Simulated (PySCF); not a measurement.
# CH₇OSi₂ (doublet): what the fields show

Input file:

```
{"job": {"kind": "epr", "basis": "pcH-1"}, "charge": 0, "multiplicity": 2}
C     -1.886108     0.301031     0.133378
O     -1.203579    -0.839947    -0.260270
Si     0.298798    -0.973917    -0.910512
Si     1.883990     0.269781     0.168064
H     -2.123733     0.932469    -0.727945
H     -1.295827     0.890064     0.842760
H     -2.817458    -0.005639     0.612469
H      0.255217    -2.435481    -0.964856
H      2.144254     0.199765     1.619172
H      3.168102    -0.029216    -0.472797
H      1.581769     1.693762    -0.065427
```

Launched as:

```sh
OMP_NUM_THREADS=1 python probes_run.py task.json out
```

Geometry: GFN2-xTB.

Theory: UKS B3LYP, pcH-1 on C H O Si, non-relativistic, mean-field spin-orbit, GIAO (PySCF).

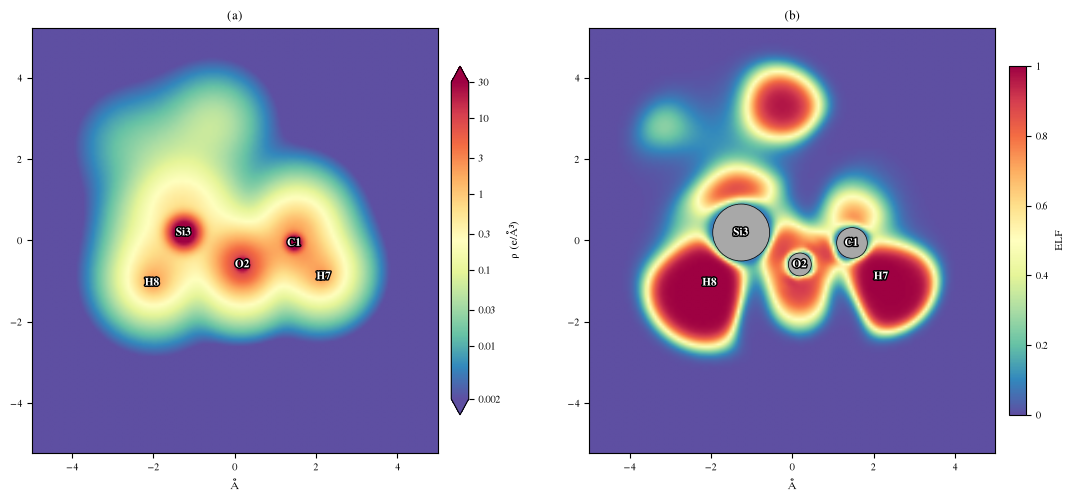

Figure 1. (a) electron density; (b) electron localisation function on the plane of atoms C1, O2 and Si3. Grey discs cover the atomic cores in the ELF map.

> What do the fields say about this system?

- The section cuts through C, O, Si and H sites.
- C–O (1.39 Å): ρ is about 2.1 e/Å³ halfway, with its minimum of 1.8 e/Å³ about 0.5 Å from C; the ELF peaks at about 0.90 between the atoms: a polar covalent bond.
- Si–O (1.64 Å): ρ at the midpoint is about 1.1 e/Å³; the ELF peaks at about 0.85 between the atoms, as expected for a polar covalent bond.
- C–H (1.09 Å): ρ is about 2.1 e/Å³ halfway; the ELF climbs to about 1 towards the hydrogen, as it does in any bond to H: a covalent bond by its length.
- Si–H (1.46 Å): ρ at the midpoint is about 0.81 e/Å³; the ELF climbs to about 1 towards the hydrogen.
- The ELF also peaks beside O2, away from the bonds: non-bonding electrons, paired or unpaired.

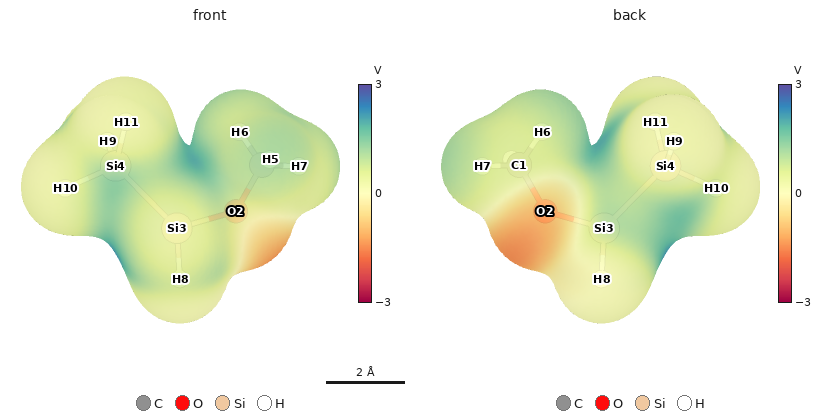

Figure 2. The molecular electrostatic potential painted on the density surface at 0.004 e/bohr³, seen from the front and from behind; the colour scale runs from red (negative) to blue (positive).

> Where is the surface potential most negative and most positive?

The most negative region (about −1.5 V) lies over O2, the most positive (about +2.0 V) over Si3. O2 is a likely acceptor of a hydrogen bond.

The PySCF run behind this (11 atoms in its input) took 30 s (wall time) on one thread of Arm Neoverse V2, with a peak memory of 0.63 GiB. The host was shared, so the time is rough.
